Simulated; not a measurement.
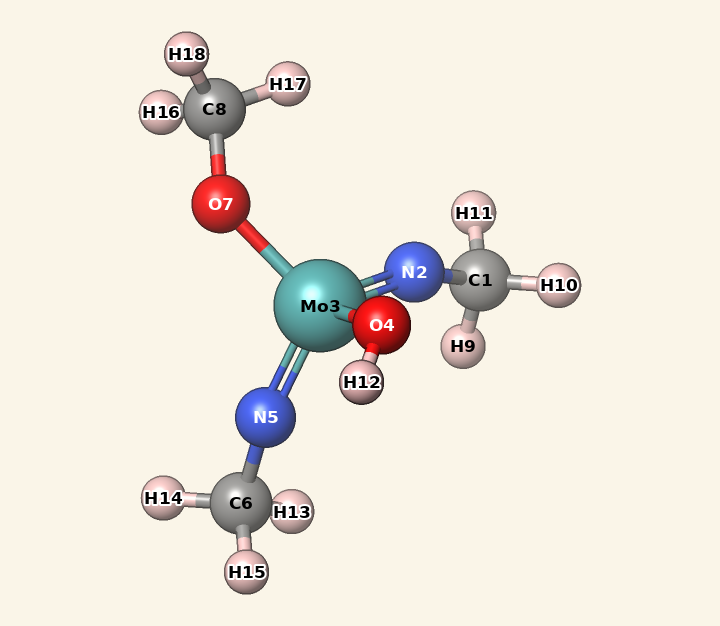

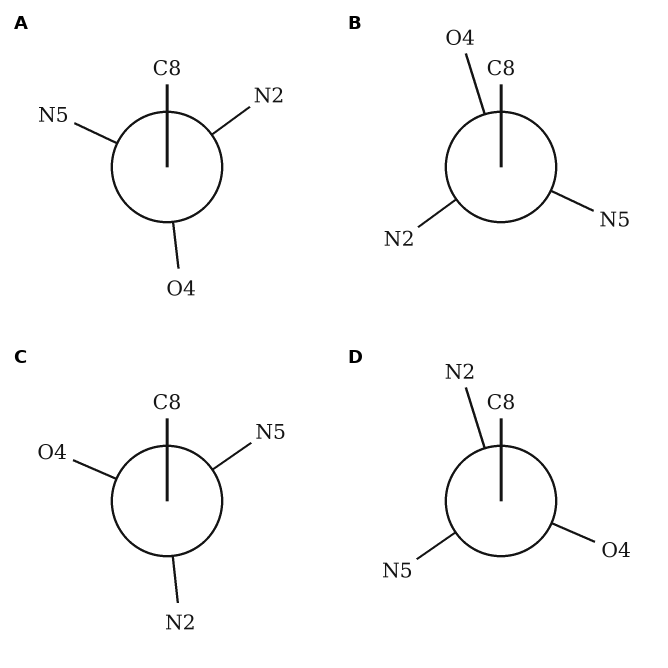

Depth is shown by fading: the farther an atom, the more it takes the colour of the background. Bonds that would overlap in a projection are set slightly apart. The species is neutral and a spin singlet. The computed structure is the end point of a PBE0-D4/def2-TZVP optimisation. No frequency run is at hand to confirm it as a minimum.

**Which Newman projection shows the view along O7–Mo3, with O7 in front?**

D. The torsion angle C8–O7–Mo3–O4 is 114°, anticlinal.

Time and hardware: the PBE0-D4/def2-TZVP relaxation behind this took 68 s of wall time on one NVIDIA H100 GPU, with 4 threads of AMD EPYC 7R13. Shared host and GPU; development build.
